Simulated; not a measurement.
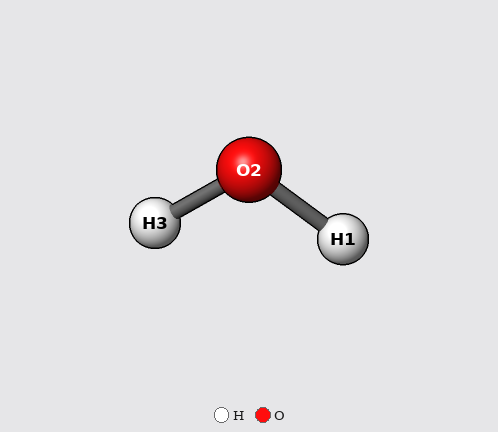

Sticks follow a distance rule. Harmonic vibrations computed with RKS PBE0-D4/def2-TZVP at a stationary point of the same level.

> Is this a minimum or a saddle point?

A minimum: no imaginary frequency, and the lowest mode lies at 1623 cm⁻¹.

> How many vibrational modes are there, and where do they lie?

3 modes: 1623, 3852, 3960 cm⁻¹.

Time and hardware: the PBE0-D4/def2-TZVP vibrational analysis behind this (3 atoms in its input) took 2 s on 8 threads of Intel Xeon at 2.5 GHz. The host was shared, and the program was a development build.
